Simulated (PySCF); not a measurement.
# C₄H₁₀NPSi₂ (SMILES [H]/N=C\C#C[SiH2]P[SiH2]C): what the fields show

Input

```
{"job": {"kind": "nmr", "xc": "PBE0", "basis": "pcSseg-1"}, "charge": 0, "multiplicity": 1}
C     -4.090016     0.741169    -0.422940
Si    -2.744072    -0.571772    -0.171586
P     -0.809714     0.496505     0.191036
Si     0.647913    -1.196446     0.084480
C      2.262319    -0.438072    -0.400920
C      3.282259     0.112571    -0.754122
C      4.509505     0.751213    -1.071469
N      5.394563     1.132917    -0.258397
H     -3.902203     1.337922    -1.311792
H     -4.132081     1.420425     0.424334
H     -5.067018     0.280384    -0.531153
H     -3.002656    -1.380906     1.024177
H     -2.686891    -1.467811    -1.336443
H     -0.636956     0.907486    -1.115900
H      0.330938    -2.228131    -0.911426
H      0.759046    -1.767996     1.428191
H      4.695450     0.926099    -2.129557
H      5.180856     0.950760     0.722311
```

Command:

```sh
OMP_NUM_THREADS=1 python probes_run.py task.json out
```

Geometry: GFN2-xTB.

Computed with PBE0/pcSseg-1, SCF density, gas phase, non-relativistic in PySCF 2.14.0.

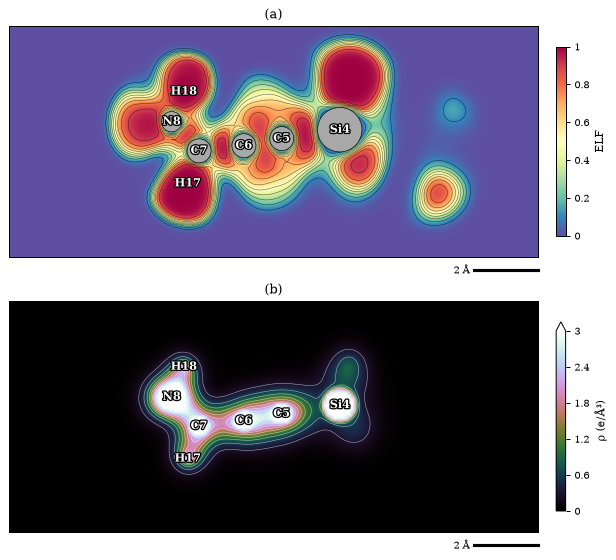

Figure 1. (a) ELF; (b) total electron density on the plane of atoms C7, N8 and H18. Grey discs cover the atomic cores in the ELF map.

**What does the map show?**

- Atoms in the plane: Si, C, N and H.
- C–C (1.21 Å): ρ at the midpoint is about 2.7 e/Å³; the ELF peaks at about 0.85 between the atoms; a short, multiple covalent bond.
- C–N (1.26 Å): ρ at the midpoint is about 2.8 e/Å³; the ELF peaks at about 0.90 between the atoms (a short, multiple covalent bond).
- C–Si (1.85 Å): ρ is about 0.92 e/Å³ halfway; the ELF peaks at about 0.95 between the atoms, as expected for localised, covalent bonding.
- N–H (1.02 Å): the density is about 2.8 e/Å³ at the midpoint; the ELF climbs to about 1 towards the hydrogen, as it does in any bond to H (a covalent bond by its length).
- C–H (1.09 Å): ρ is about 2.1 e/Å³ halfway; the ELF climbs to about 1 towards the hydrogen (an ordinary covalent bond to hydrogen).
- The ELF also peaks beside N8, away from the bonds: lone-pair regions.

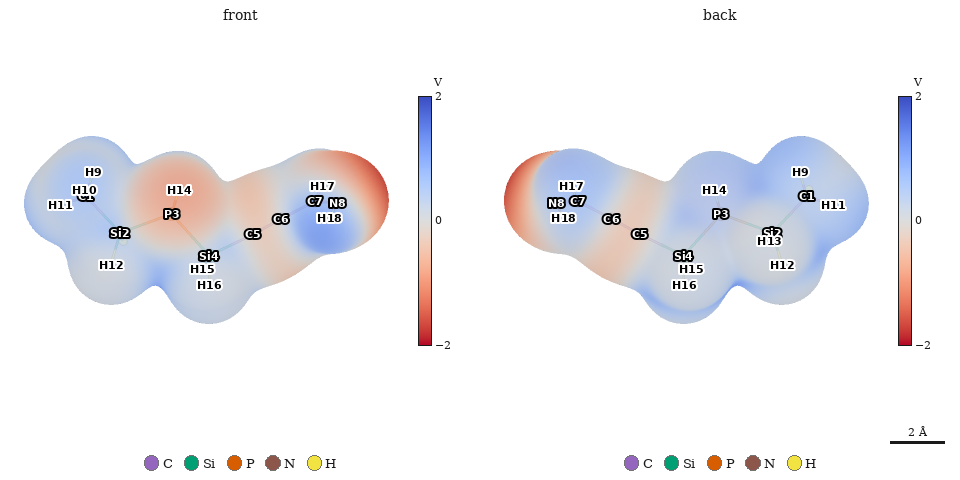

Figure 2. The electrostatic potential painted on the density surface at 0.001 e/bohr³, seen from the front and from behind; red is negative and blue positive.

**Which sites attract a positive test charge, and which a negative one?**

A positive charge is drawn to the negative regions and a negative charge to the positive ones. The most negative region (about −1.6 V) lies over N8, the most positive (about +1.1 V) over Si4 and H18. N8 is a likely acceptor of a hydrogen bond.

Time and hardware: the PBE0/pcSseg-1 NMR shielding run behind this (18 atoms in its input) needed 54 s on one thread of Arm Neoverse V1, with a peak memory of 0.9 GiB. The host was shared, so the time is rough.
